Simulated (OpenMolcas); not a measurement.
# One shape, several levels: SiF3 (SMILES F[Si](F)F)

Aim: a comparison of 6 runs (UHF/def2-SVP, UB3LYP/6-31G*, UPBE/def2-SVP, UPBE0/def2-SVP, UTPSSh/6-311G**) of SiF3. 

The results are computed with OpenMolcas 26.06.

5 further runs of the same task are left out: 2 that didn't finish, 3 set aside as unsound or not needed.

**1. The structure to begin with**

SiF3 has 4 atoms, charge 0, and is taken as a doublet. SMILES: `F[Si](F)F`. The shape is that of a GFN2-xTB optimisation.

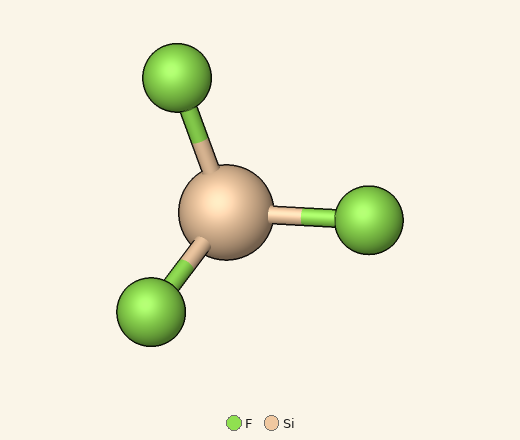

The structure, seen from a chosen angle (fluorine green, silicon light orange).

**2. Energy and gradient at UHF/def2-SVP (run 1)**

mol.input reads:

```
&GATEWAY
  BasLib=$CurrDir
  Coord
  4
  bohr
  F      1.48889632    -0.96183280     2.11466023
  Si    -0.61461452     0.46118766     0.50807177
  F     -1.81933383    -1.68015550    -1.22236934
  F      0.94505203     2.18080064    -1.40036265
  Basis=def2-SVP
  Group=NoSym

&SEWARD

&SCF
  UHF
  Spin=2
  Thresholds=1e-10 1e-07 1e-07 1e-05
  PrOrbitals=1 1

&ALASKA
```

The basis set def2-SVP is read from a file made from the Basis Set Exchange's data (not shown).

Run with:

```sh
$ export MOLCAS_MEM=1860
$ pymolcas mol.input > mol.log
```

The log of the run:

```text
--- Start Module: gateway ---
[...]
--- Stop Module: gateway /rc=_RC_ALL_IS_WELL_ ---
[...]
      Basis functions           60
[...]
--- Start Module: scf ---
[...]
       Convergence after  15 Iterations
[...]
::    Total SCF energy                               -587.0475779205
[...]
      Total spin, S                                     0.5009766998
[...]
      Total electronic charge=   41.000000
      Total            charge=   -0.000000
[...]
      Dipole Moment (debye):
      Origin of the operator (angstrom)=   -0.0344    0.0258    0.0284
                   X= -1.6708E+00               Y=  1.2492E+00               Z=  1.3786E+00           Total=  2.5005E+00
      Quadrupole Moment (debye*angstrom):
[...]
--- Stop Module: scf /rc=_RC_ALL_IS_WELL_ ---
[...]
--- Start Module: alaska ---
[...]
 *              Molecular gradients               *
 **************************************************
  Irreducible representation: a
 ------------------------------------------------------------------------------------------
                              X                       Y                       Z
 ------------------------------------------------------------------------------------------
  F1                2.57655079603936E-03   -1.94325787719940E-03   -8.15874449423326E-03
  SI2              -1.45117660902390E-02    1.06436117509077E-02    1.18891646871528E-02
  F3                8.34273588813161E-03   -8.33401318208971E-04   -2.10790237317937E-03
  F4                3.59247940605023E-03   -7.86695255547087E-03   -1.62251781978640E-03
 ------------------------------------------------------------------------------------------
--- Stop Module: alaska /rc=_RC_ALL_IS_WELL_ ---
[...]
```

Wall time 2.5 s (1 thread of Intel Xeon 6975P-C (Granite Rapids), shared host); peak memory 0.39 GiB.

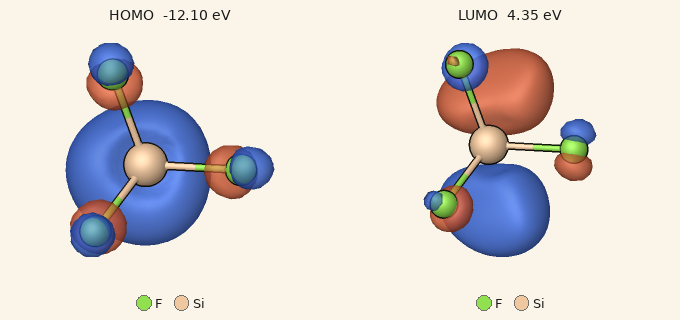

Frontier orbitals of this run (spin up), surfaces at ±0.2 Å^-3/2.

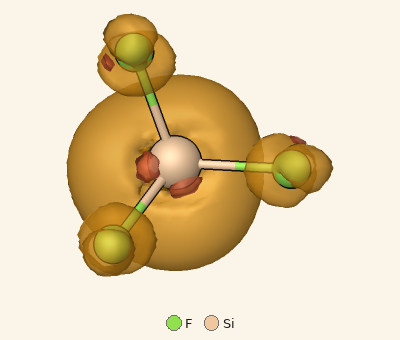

Spin density, surfaces at ±0.03 e/Å³.

**3. Energy and gradient at UB3LYP/6-31G(d) (spherical functions) (run 2)**

coord.xyz reads:

```xyz
4

F      0.787890    -0.508980     1.119030
Si    -0.325240     0.244050     0.268860
F     -0.962750    -0.889100    -0.646850
F      0.500100     1.154030    -0.741040
```

job.input reads:

```
&GATEWAY
 BasLib
 $CurrDir
 Coord
 coord.xyz
 Basis
 6-31Gs
 Group
 NoSym

&SEWARD
 GridInput
 Grid=UltraFine
 End of Grid

&SCF
 UHF
 Spin
 2
 KSDFT
 B3LYP
 Thresholds
 1e-10 1e-07 1e-07 1e-05
 PrOrbitals
 1 1

&ALASKA
```

The basis set 6-31G* is read from a file made from the Basis Set Exchange's data (not shown).

Run with:

```sh
$ export MOLCAS_MEM=1860
$ pymolcas job.input > job.log
```

The log of the run:

```text
--- Start Module: gateway ---
[...]
--- Stop Module: gateway /rc=_RC_ALL_IS_WELL_ ---
[...]
      Basis functions           60
[...]
--- Start Module: scf ---
[...]
       Convergence after  12 Iterations
[...]
::    Total KS-DFT energy                            -589.1280505495
[...]
      Total spin, S                                     0.5004979363
[...]
      Total electronic charge=   41.000000
      Total            charge=   -0.000000
[...]
      Dipole Moment (debye):
      Origin of the operator (angstrom)=   -0.0344    0.0258    0.0284
                   X= -1.1682E+00               Y=  8.7280E-01               Z=  9.6354E-01           Total=  1.7478E+00
      Quadrupole Moment (debye*angstrom):
[...]
--- Stop Module: scf /rc=_RC_ALL_IS_WELL_ ---
[...]
--- Start Module: alaska ---
[...]
 *              Molecular gradients               *
 **************************************************
  Irreducible representation: a
 ------------------------------------------------------------------------------------------
                              X                       Y                       Z
 ------------------------------------------------------------------------------------------
  F1               -3.98431295564627E-03    2.36849273870732E-03   -1.32097368494311E-02
  SI2              -7.00675242042514E-03    5.03254826648813E-03    5.69965272253192E-03
  F3                1.19873954587710E-02    5.48102144073681E-03    3.31705040744978E-03
  F4               -9.96330082719155E-04   -1.28820624459163E-02    4.19303371947954E-03
 ------------------------------------------------------------------------------------------
--- Stop Module: alaska /rc=_RC_ALL_IS_WELL_ ---
[...]
```

Wall time 11 s (1 thread of Intel Xeon 6975P-C (Granite Rapids), shared host); peak memory 0.39 GiB.

Runs 3 to 5 aren't shown in full; the table further down has their settings and results.

**4. Energy and forces at UTPSSh/6-311G(d,p) (run 6)**

calc.input reads:

```
&gateway
baslib = $CurrDir
coord
4
angstrom
F        0.787890      -0.508980       1.119030
Si      -0.325240       0.244050       0.268860
F       -0.962750      -0.889100      -0.646850
F        0.500100       1.154030      -0.741040
basis = 6-311Gss
group = NoSym
&seward
gridinput
Grid=UltraFine
End of Grid
&scf
uhf
spin = 2
ksdft = HYB_MGGA_XC_TPSSH
thresholds = 1e-10 1e-07 1e-07 1e-05
prorbitals = 1 1
&alaska
```

The basis set 6-311G** is read from a file made from the Basis Set Exchange's data (not shown).

Run with:

```sh
$ export MOLCAS_MEM=1860
$ pymolcas calc.input > calc.log
```

The log of the run:

```text
--- Start Module: gateway ---
[...]
--- Stop Module: gateway /rc=_RC_ALL_IS_WELL_ ---
[...]
      Basis functions           80
[...]
--- Start Module: scf ---
[...]
       Convergence after  14 Iterations
[...]
::    Total KS-DFT energy                            -589.2311684337
[...]
      Total spin, S                                     0.5005904761
[...]
      Total electronic charge=   41.000000
      Total            charge=   -0.000000
[...]
      Dipole Moment (debye):
      Origin of the operator (angstrom)=   -0.0344    0.0258    0.0284
                   X= -1.2980E+00               Y=  9.7001E-01               Z=  1.0708E+00           Total=  1.9423E+00
      Quadrupole Moment (debye*angstrom):
[...]
--- Stop Module: scf /rc=_RC_ALL_IS_WELL_ ---
[...]
--- Start Module: alaska ---
[...]
 *              Molecular gradients               *
 **************************************************
  Irreducible representation: a
 ------------------------------------------------------------------------------------------
                              X                       Y                       Z
 ------------------------------------------------------------------------------------------
  F1               -2.11615795365638E-02    1.43264112406989E-02   -2.48668097980165E-02
  SI2               1.50244592034010E-02   -1.14937133442492E-02   -1.24967619834635E-02
  F3                2.09052813394219E-02    2.37903520979241E-02    1.73480057869089E-02
  F4               -1.47681610064225E-02   -2.66230499943845E-02    2.00155659945889E-02
 ------------------------------------------------------------------------------------------
--- Stop Module: alaska /rc=_RC_ALL_IS_WELL_ ---
[...]
```

Run time: 19 s. Hardware: 1 thread of Intel Xeon 6975P-C (Granite Rapids), shared host; peak memory 0.45 GiB.

**5. All runs side by side**

```tsv
run	level	integration grid	Cartesian functions	energy (Eh)	dipole moment (D)	HOMO energy (eV)	LUMO energy (eV)	wall time
1	UHF/def2-SVP	–	no	-587.047578	2.50	-12.10	0.12	2.5 s
2	UB3LYP/6-31G* (spherical functions)	UltraFine	no	-589.128051	1.75	-7.66	-4.11	11 s
3	UPBE/def2-SVP	UltraFine	no	-588.378319	1.55	-6.62	-4.63	8.7 s
4	UPBE0/def2-SVP	UltraFine	no	-588.403547	1.86	-8.17	-3.77	8.7 s
5	UB3LYP/6-31G* (Cartesian functions)	UltraFine	yes	-589.134292	1.75	-7.67	-4.11	11 s
6	UTPSSh/6-311G**	UltraFine	no	-589.231168	1.94	-7.58	-4.48	19 s
```

**6. What came out**

```
                                 quantity          value
                      run 6: total energy  -589.23117 Eh
                     run 6: dipole moment         1.94 D
run 6: HOMO energy (highest over α and β)       -7.58 eV
 run 6: LUMO energy (lowest over α and β)       -4.48 eV
                              run 6: ⟨S²⟩          0.751
```

In words: The dipole moment (its size) runs from 1.55 D (UPBE/def2-SVP) to 2.50 D (UHF/def2-SVP). Totals of different functionals can't be ranked against each other. All runs together took 60 s, the longest 19 s.
